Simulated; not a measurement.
Run report: GeS, single-point calculation

System: GeS.
Method: CCSD(T)/def2-SVP, RHF.

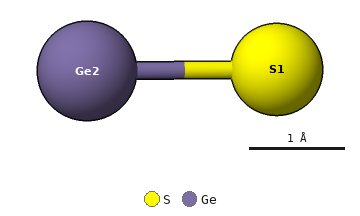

Fig. 1: The structure as given in the input (ball-and-stick view, seen on its broad side; atoms are numbered from 1 in the order of the input). Sticks mark near contacts.

The input:
```yaml
crystal:
  periodic: [false, false, false]
  atoms:
    - symbol: S
      position_ang: [0.000000, 0.000000, -1.006040]
    - symbol: Ge
      position_ang: [0.000000, 0.000000, 1.006040]
basis:
  gaussian:
    orbitals: def2-SVP
    ghost_atoms: [{symbol: O, position_ang: [1.628020, 0.068970, 3.623270]}, {symbol: N, position_ang: [1.462020, -1.120570, 3.625140]}, {symbol: O, position_ang: [1.504410, -1.765280, 4.721490]}, {symbol: O, position_ang: [1.753200, -1.055250, 5.944970]}, {symbol: H, position_ang: [1.831820, -0.123950, 5.636990]}]
correlation:
  method: ccsd_t
  frozen_orbitals: {Ge: 9, S: 5}
scf:
  omitted_lower_state_checks: [cluster_reference, increment]
```

Hardware: 1 thread of Intel Xeon @ 2.50GHz (Skylake/Cascade Lake), 189 GiB of memory available, shared host.

Command:
```bash
dft run molecule.yaml --threads 1 --pin off --max-ram 2610MiB --events-out events.jsonl --progress --plain --runs-dir runs
```

What the program printed:
```
Functional definition: HF
  name "HF"
  exchange = exact_x
  correlation = 0
these checks for a lower state are left out or cut short: cluster_reference, increment
837 factors; integrals over basis functions are off by at most 1.5e-3 eV
mean field evaluation 1: about -67279.8507 eV, gradient 1.8e1 eV
mean field evaluation 2: about -67279.8576 eV, gradient 1.9e1 eV
mean field evaluation 4: about -67281.2745 eV, gradient 1.5e0 eV
mean field evaluation 8: about -67281.2843 eV, gradient 1.0e-1 eV
mean field -67281.28433849 eV, -2472.5415945470 hartree, gradient 4.8e-6 eV, S^2 0.000000; 0 other end points of the search recorded, 0 dependent functions left out
14 core orbitals not correlated: weight in the atoms' cores, before any rotation towards them, 1.000 or more for the frozen orbitals, at most 0.000 for the correlated occupied ones
reference -67281.28433849 eV, -2472.5415945470 hartree; 10, 10 occupied and 87, 87 virtual orbitals, 837 factors
second order -9.03872927 eV of doubles, -0.00000000 eV of singles
cycle   1  -8.84127449 eV  change    2.0e-1 eV  update   1.2e-1
cycle   2  -9.19012089 eV  change   -3.5e-1 eV  update   3.7e-2
cycle   3  -9.27915939 eV  change   -8.9e-2 eV  update   2.4e-2
cycle   4  -9.25861146 eV  change    2.1e-2 eV  update   6.4e-3
cycle   5  -9.26166870 eV  change   -3.1e-3 eV  update   2.8e-3
cycle   6  -9.26133184 eV  change    3.4e-4 eV  update   5.8e-4
cycle   7  -9.26126349 eV  change    6.8e-5 eV  update   1.6e-4
cycle   8  -9.26129626 eV  change   -3.3e-5 eV  update   5.0e-5
cycle   9  -9.26129256 eV  change    3.7e-6 eV  update   1.8e-5
perturbative correction -0.42455593 eV, -0.0156021427 hartree
Total energy: -67290.97018699 eV, -2472.8975429139 hartree
Checks for a lower state left out: cluster_reference, increment
```

Results in brief:

```csv
quantity,value
outcome,converged
total energy,−2472.897543 hartree
SCF energy,−2472.541595 hartree
MP2 energy,−2472.873762 hartree
CCSD energy,−2472.881941 hartree
correlation energy,−0.355948 hartree
(T) correction,−0.015602 hartree
basis functions,111
T1 diagnostic,0.021
SCF solution under orbital rotations,stable
wall time,12 s
peak memory,0.41 GiB
```
